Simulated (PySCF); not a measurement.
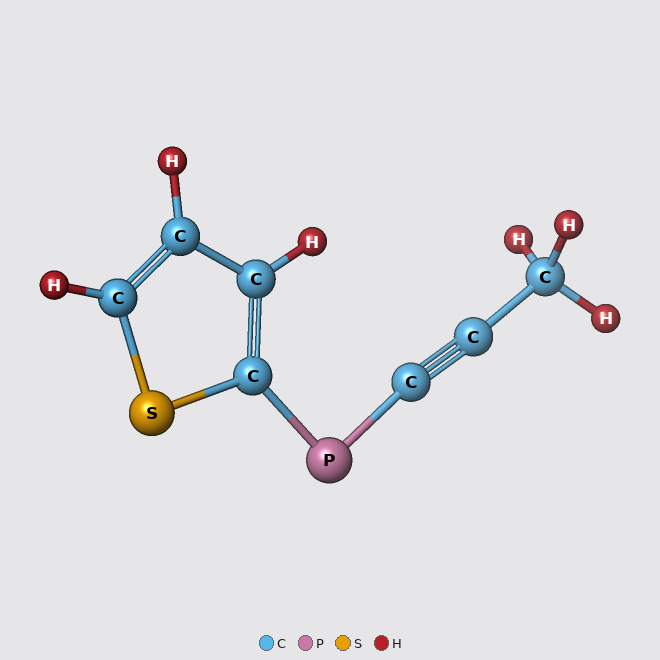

Charge −1, singlet. The computed structure is the end point of a GFN2-xTB optimisation. No frequency run is at hand to confirm it as a minimum. Method: CAM-B3LYP/def2-SVPD, gas phase (PySCF 2.14.0).

**What is the HOMO energy (Kohn–Sham orbital)?**

−0.85 eV.

**Estimate the mean static polarisability.**

153.9 bohr³.

The geometry is semi-empirical. Around P such bond lengths and angles can be off by a tenth of an ångström or more and by several degrees, and values that hang on the shape move with them.

Run time: the TDDFT CAM-B3LYP/def2-SVPD run behind this (15 atoms in its input) took 3.1 min (wall time) on one thread (processor not recorded).
